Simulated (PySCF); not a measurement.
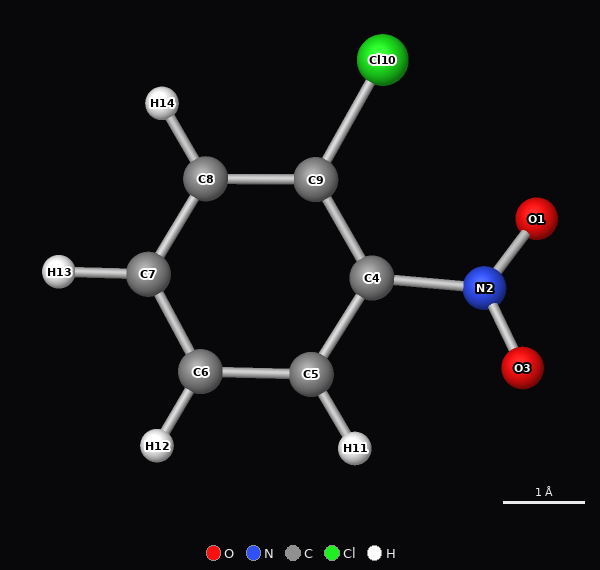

Fig. 1: The starting structure (ball-and-stick view, seen at a tilt; atoms are numbered from 1 in the order of the input). Bond lengths as drawn: C–C 1.37 to 1.42 Å, C–Cl 1.71 Å, C–H 1.07 to 1.12 Å, C–N 1.41 Å and N–O 1.21 Å.

Geometry relaxation, with input and output: C6H4ClNO2

The run: geometry relaxation of C6H4ClNO2. Method and program: PBE0-D3(BJ)/def2-TZVP geometry optimisation, gas phase (PySCF 2.14.0).

Log
```
step   0  E = -895.89554112  max force = 0.059983
step   1  E = -895.89913317  max force = 0.009139
step   2  E = -895.90009157  max force = 0.006721
step   3  E = -895.89997268  max force = 0.009013
step   4  E = -895.90083342  max force = 0.003784
step   5  E = -895.90038988  max force = 0.008078
step   6  E = -895.90084499  max force = 0.004321
step   7  E = -895.90094927  max force = 0.000947
step   8  E = -895.90095171  max force = 0.001590
step   9  E = -895.90097271  max force = 0.000634
step  10  E = -895.90098067  max force = 0.000368
optimisation converged
```

Trajectory as extended XYZ (Å, eV, eV/Å), 8 of the 11 frames kept, from step=0 to step=10
```
14
Properties=species:S:1:pos:R:3:forces:R:3 step=0 energy=-24378.55940
O     3.0362    0.2331   -0.5380    0.0481   0.3146  -0.1951
N     2.2201   -0.5683   -0.1451    1.2453   0.0423  -0.1536
O     2.4874   -1.7019    0.1646    0.1576  -0.9413   0.2837
C     0.8652   -0.1900   -0.0526   -3.0845  -0.0027   0.1230
C    -0.1069   -1.2262   -0.1494    0.8083   1.1884   0.2270
C    -1.4575   -0.9378   -0.0825    0.5913  -0.1438  -0.0298
C    -1.8658    0.3674    0.0849   -1.0455   0.6886  -0.0141
C    -0.9378    1.3981    0.1906   -0.9890  -0.0576   0.2155
C     0.4088    1.1337    0.1437    1.2326  -0.5858  -0.4055
Cl    1.5124    2.4303    0.3119   -0.1536   0.2855   0.1363
H     0.2502   -2.2320   -0.2521    0.1063  -0.3052  -0.0946
H    -2.1669   -1.7410   -0.1537   -0.2484  -0.1920  -0.0409
H    -2.9575    0.6063    0.1230    1.0903  -0.1823   0.0035
H    -1.2950    2.4130    0.3472    0.2411  -0.1086  -0.0553
14
Properties=species:S:1:pos:R:3:forces:R:3 step=1 energy=-24378.65715
O     3.0349    0.1514   -0.0839    0.0734  -0.0797   0.0702
N     2.2051   -0.6554    0.2612   -0.3487   0.1457   0.0624
O     2.4190   -1.8016    0.5903    0.0705   0.0633   0.0476
C     0.7889   -0.2302    0.2135    0.4478  -0.1522  -0.4619
C    -0.1048   -1.2068   -0.2058   -0.0617   0.0572   0.2529
C    -1.4173   -0.8719   -0.4694   -0.0183   0.0033   0.0967
C    -1.8301    0.4441   -0.3134   -0.0749   0.0933  -0.2812
C    -0.9472    1.4058    0.1403    0.3210  -0.0173  -0.1239
C     0.3920    1.0921    0.3831   -0.4700   0.0285   0.1456
Cl    1.4070    2.3562    0.9361    0.0651  -0.1079  -0.0020
H     0.2593   -2.2205   -0.3149    0.0054   0.0431  -0.0265
H    -2.1152   -1.6334   -0.7882   -0.0153  -0.0223  -0.1096
H    -2.8275    0.7459   -0.6274    0.0593  -0.0967   0.2994
H    -1.2570    2.4337    0.2644   -0.0535   0.0417   0.0304
14
Properties=species:S:1:pos:R:3:forces:R:3 step=3 energy=-24378.67999
O     3.0871    0.0982    0.0123    0.1872  -0.1948   0.0824
N     2.1911   -0.6586    0.3003   -0.3861   0.2592  -0.0680
O     2.2961   -1.7876    0.7280    0.4635   0.0341   0.0376
C     0.8187   -0.1970    0.0838   -0.0510  -0.0932   0.1876
C    -0.0775   -1.1860   -0.2823   -0.1923   0.0876  -0.2163
C    -1.4036   -0.8672   -0.4976   -0.0684  -0.0247  -0.0389
C    -1.8325    0.4392   -0.3059    0.1517  -0.1222   0.1096
C    -0.9365    1.4200    0.0796   -0.1501   0.0752   0.1497
C     0.3999    1.1164    0.2911    0.1571  -0.1190  -0.0392
Cl    1.4230    2.3484    0.8990    0.0354   0.0074  -0.0581
H     0.2945   -2.1949   -0.3991   -0.0371   0.0119   0.0061
H    -2.1011   -1.6380   -0.8045    0.0098   0.0301   0.0477
H    -2.8788    0.6859   -0.3967   -0.1383   0.0762  -0.1633
H    -1.2735    2.4306    0.2777    0.0186  -0.0278  -0.0369
14
Properties=species:S:1:pos:R:3:forces:R:3 step=4 energy=-24378.70341
O     3.0821    0.1101   -0.0188   -0.0666   0.1946  -0.0074
N     2.1994   -0.6505    0.2991    0.1352  -0.1026  -0.1281
O     2.3731   -1.7778    0.7096   -0.1539  -0.0401   0.0929
C     0.8089   -0.2141    0.1220    0.0523  -0.0187   0.0583
C    -0.0950   -1.1926   -0.2648    0.0407   0.0015  -0.0230
C    -1.4175   -0.8678   -0.4928   -0.0046   0.0215  -0.0067
C    -1.8381    0.4413   -0.3074    0.0316  -0.0352   0.0245
C    -0.9399    1.4097    0.1031   -0.0307   0.1015   0.0437
C     0.3977    1.1029    0.3208   -0.0273  -0.0881  -0.0076
Cl    1.4250    2.3476    0.8974    0.0032  -0.0530  -0.0329
H     0.2690   -2.2041   -0.3858    0.0041  -0.0011   0.0086
H    -2.1154   -1.6325   -0.8096    0.0047  -0.0019   0.0054
H    -2.8759    0.7103   -0.4648    0.0170   0.0116  -0.0215
H    -1.2663    2.4267    0.2778   -0.0057   0.0099  -0.0061
14
Properties=species:S:1:pos:R:3:forces:R:3 step=6 energy=-24378.70373
O     3.0643    0.1429   -0.0183    0.0821  -0.1562   0.0486
N     2.2039   -0.6436    0.2999   -0.2222  -0.0068  -0.1236
O     2.3806   -1.7673    0.7202    0.1061   0.0721   0.0130
C     0.8085   -0.2267    0.1209   -0.0397   0.0530   0.0193
C    -0.0981   -1.2018   -0.2670    0.0805   0.0087   0.0004
C    -1.4187   -0.8673   -0.4931    0.0039   0.0000  -0.0072
C    -1.8348    0.4431   -0.3060   -0.0620   0.0174   0.0094
C    -0.9387    1.4127    0.1060    0.0341  -0.0902   0.0096
C     0.3960    1.0888    0.3192    0.0028   0.0734   0.0306
Cl    1.4346    2.3249    0.8917   -0.0066   0.0544   0.0162
H     0.2608   -2.2149   -0.3898    0.0001  -0.0081   0.0039
H    -2.1204   -1.6277   -0.8108   -0.0054  -0.0040   0.0008
H    -2.8718    0.7148   -0.4673    0.0229  -0.0080  -0.0161
H    -1.2592    2.4316    0.2804    0.0034  -0.0056  -0.0049
14
Properties=species:S:1:pos:R:3:forces:R:3 step=7 energy=-24378.70657
O     3.0715    0.1260   -0.0195    0.0151  -0.0142   0.0007
N     2.1997   -0.6484    0.2965   -0.0378   0.0063  -0.0392
O     2.3729   -1.7722    0.7174    0.0028   0.0105   0.0227
C     0.8078   -0.2200    0.1216    0.0214  -0.0060   0.0139
C    -0.0949   -1.1982   -0.2660    0.0077   0.0207  -0.0159
C    -1.4163   -0.8676   -0.4926   -0.0038  -0.0007  -0.0081
C    -1.8349    0.4421   -0.3056   -0.0363   0.0051   0.0107
C    -0.9403    1.4132    0.1067    0.0198  -0.0487   0.0127
C     0.3957    1.0958    0.3206   -0.0004   0.0228   0.0167
Cl    1.4306    2.3356    0.8926    0.0061   0.0080  -0.0020
H     0.2675   -2.2102   -0.3881   -0.0011   0.0004   0.0055
H    -2.1161   -1.6297   -0.8104   -0.0045  -0.0004   0.0016
H    -2.8719    0.7118   -0.4676    0.0103  -0.0013  -0.0154
H    -1.2642    2.4312    0.2804    0.0008  -0.0025  -0.0039
14
Properties=species:S:1:pos:R:3:forces:R:3 step=9 energy=-24378.70720
O     3.0726    0.1185   -0.0331   -0.0071  -0.0023  -0.0207
N     2.1988   -0.6489    0.2947    0.0036   0.0153   0.0326
O     2.3705   -1.7660    0.7337   -0.0036  -0.0045   0.0019
C     0.8081   -0.2192    0.1223    0.0041  -0.0029  -0.0135
C    -0.0946   -1.1964   -0.2670    0.0013  -0.0002  -0.0090
C    -1.4164   -0.8674   -0.4946    0.0021   0.0021   0.0000
C    -1.8360    0.4414   -0.3044    0.0009  -0.0018  -0.0001
C    -0.9410    1.4103    0.1124    0.0020  -0.0002  -0.0041
C     0.3960    1.0962    0.3236   -0.0049  -0.0009   0.0102
Cl    1.4321    2.3373    0.8902    0.0063  -0.0032  -0.0002
H     0.2682   -2.2083   -0.3890   -0.0008  -0.0012   0.0003
H    -2.1153   -1.6295   -0.8150    0.0006   0.0003   0.0001
H    -2.8709    0.7131   -0.4733   -0.0042   0.0006   0.0012
H    -1.2652    2.4283    0.2855   -0.0003  -0.0010   0.0012
14
Properties=species:S:1:pos:R:3:forces:R:3 step=10 energy=-24378.70742
O     3.0719    0.1144   -0.0427   -0.0042   0.0079  -0.0018
N     2.1982   -0.6478    0.2970    0.0107  -0.0160  -0.0189
O     2.3694   -1.7620    0.7438   -0.0023   0.0067   0.0175
C     0.8081   -0.2191    0.1219   -0.0062   0.0066   0.0054
C    -0.0939   -1.1965   -0.2683    0.0018   0.0061  -0.0059
C    -1.4156   -0.8668   -0.4961   -0.0062  -0.0054  -0.0037
C    -1.8360    0.4415   -0.3046    0.0087  -0.0027   0.0010
C    -0.9412    1.4103    0.1129   -0.0025   0.0026  -0.0035
C     0.3956    1.0960    0.3238   -0.0006  -0.0030   0.0084
Cl    1.4332    2.3357    0.8910    0.0055  -0.0021   0.0006
H     0.2688   -2.2084   -0.3903   -0.0018  -0.0002   0.0001
H    -2.1143   -1.6288   -0.8172    0.0000   0.0002   0.0002
H    -2.8712    0.7128   -0.4726   -0.0037   0.0001   0.0000
H    -1.2658    2.4280    0.2873    0.0006  -0.0008   0.0006
```

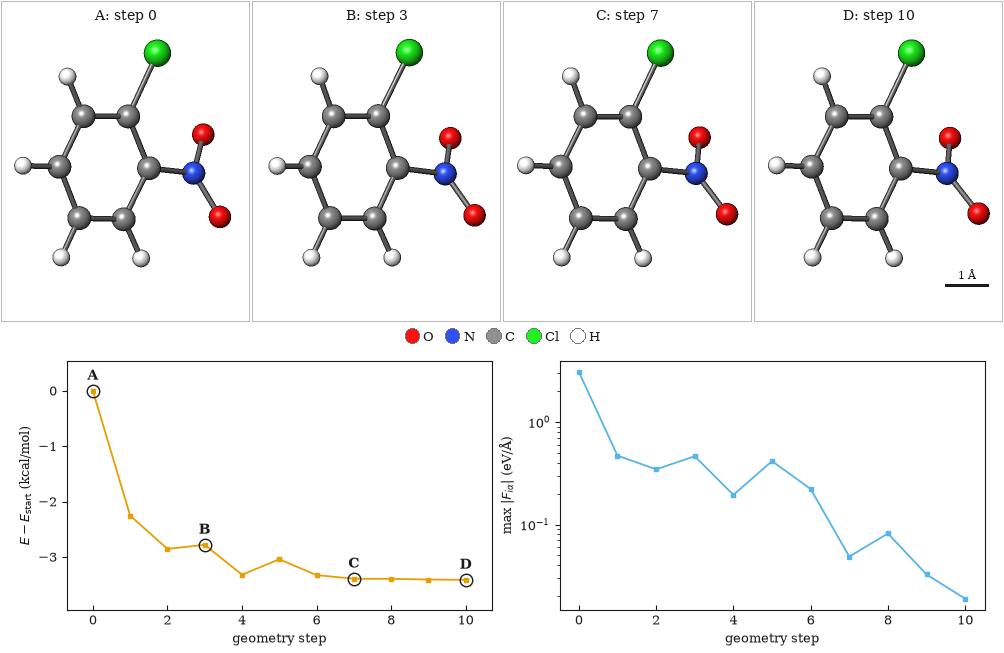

Fig. 2: Frames of the relaxation (ball-and-stick view, seen at a tilt) above the curves, on which the letters mark them (steps are counted from 0).

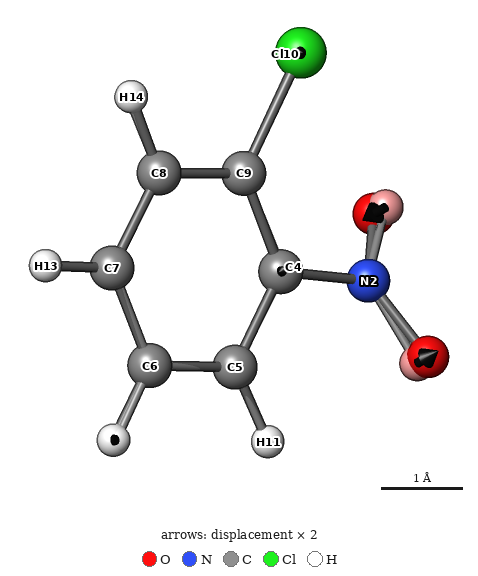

Fig. 3: Start (faint) and end (solid) with the displacements as black arrows, magnified 2 times (ball-and-stick view, seen at a tilt). The two geometries are laid on each other by the best rigid fit. Over 10 geometry steps the energy falls by 3.41 kcal/mol. The largest force component goes from 3.1 to 0.019 eV/Å. O1 moves most after the best rigid fit: 0.21 Å. Largest moves by element: O 0.21 Å, Cl 0.06 Å, H 0.05 Å, C 0.04 Å, N 0.01 Å. Among the contacts that change: N2–C4 1.410 → 1.465 Å, C4–C5 1.424 → 1.386 Å, C7–H13 1.118 → 1.083 Å, C4–C9 1.414 → 1.393 Å. Among the angles that change: C5–C4–C9 118.1° → 120.9°, C4–C9–Cl10 121.0° → 123.5°, N2–C4–C9 124.8° → 122.7°. (Atoms are counted from 1 in the order of the input.)

This output came from the following input.

Input
```
{"job": {"xc": "PBE0", "basis": "def2-TZVP", "d3": "d3bj", "grid": 2, "shake": 0.01, "kind": "geom"}, "charge": 0, "multiplicity": 1}
O      3.036170     0.233150    -0.538040
N      2.220060    -0.568270    -0.145120
O      2.487400    -1.701930     0.164590
C      0.865250    -0.189960    -0.052640
C     -0.106910    -1.226160    -0.149450
C     -1.457530    -0.937770    -0.082550
C     -1.865770     0.367380     0.084900
C     -0.937770     1.398130     0.190630
C      0.408850     1.133720     0.143700
Cl     1.512370     2.430310     0.311920
H      0.250180    -2.231970    -0.252130
H     -2.166930    -1.741030    -0.153740
H     -2.957500     0.606290     0.123010
H     -1.295020     2.413020     0.347160
```

The first line tells a small driver script what to run in PySCF; the rest is the geometry in Å.

Command:
```bash
OMP_NUM_THREADS=2 python <driver script> task.json out
```

Summary

- outcome: converged
- total energy: −895.900981 hartree
- dipole moment: 4.80 D
- point group: C1
- hardware: 2 CPU threads, shared host
- wall time: 5.1 min (CPU time 12 min)
- peak memory: 2.2 GiB

Hardware: 2 threads of AMD EPYC 7R13. The machine was shared with other jobs.
